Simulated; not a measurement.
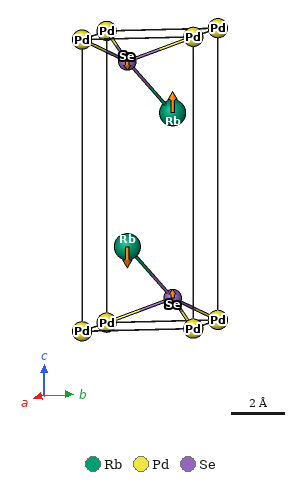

A relaxation of crystalline Rb₂PdSe₂ (built on the CaMg2As2 type). The starting structure is drawn; orange arrows show the displacements (the part carried along by the change of the cell is left out), 50 times their true length.

Style: ball-and-stick. Shown: the cell of the calculation, from a free direction.

Case: CaMg2As2 type (P-3m1, No. 164).

Method: DFT PBE, scalar-relativistic, plane waves, PAW.

The input:
```yaml
crystal:
  lattice:
    - [4.4111880381, 0.0, 0.0]
    - [-2.2055940191, 3.8202009019, 0.0]
    - [0.0, 0.0, 11.0444530658]
  atoms:
    - { symbol: Rb, position: [0.3333333333, 0.6666666667, 0.7229682209] }
    - { symbol: Rb, position: [0.6666666667, 0.3333333333, 0.2770317791] }
    - { symbol: Pd, position: [0.0, 0.0, 0.0] }
    - { symbol: Se, position: [0.3333333333, 0.6666666667, 0.0876614846] }
    - { symbol: Se, position: [0.6666666667, 0.3333333333, 0.9123385154] }
basis:
  ecutwfc: 420
kpoints:
  mp_grid: { grid: [12, 12, 4] }
hamiltonian:
  xc: pbe
scf:
  occupations: { method: gaussian, width: 0.1 }
output:
  forces: true
  stress: true
  eigenvalues: true
relax:
  adjacent_minimum: "off"
  f_tol: 0.01
  max_steps: 80
  cell: { stress_tol: 0.05 }
```

Launched with:
```bash
dft run input.yaml --threads 1 --pin off --max-ram 2560MiB --backend cpu --events-out ev --progress --plain --runs-dir out
```

What happened in the run?

The largest moves relative to the cell, 0.017 Å, are those of Rb1 and Rb2. Rb1 goes along +c. By element the largest moves are Rb 0.017 Å, Se 0.007 Å. Pd stays in place. Cell: a = b 4.411 → 4.374 Å (−0.8 %), c 11.044 → 11.301 Å (+2.3 %). Volume +0.6 %. Some distances before and after: Rb1–Se4 4.028 → 4.112 Å, Pd3–Se4 2.725 → 2.715 Å. The space group stays P-3m1 (No. 164). After 2 accepted moves (3 points after the start) the energy has fallen by 0.7 meV per atom. Largest force component: 0.0039 eV/Å at the start, 0.0099 eV/Å at the end. Pressure: −0.03 GPa at the start and 0.02 GPa at the end. At 1 point the geometry stayed and the basis and grid were re-selected for the new cell (energy shift of less than 0.05 meV per atom at most each time). Cost: 2.4 min on 1 thread of Arm Neoverse V1 (shared host), peak memory 0.67 GiB.

Limits of the set-up: layers or molecules are held without a dispersion correction, so their spacing is unreliable.
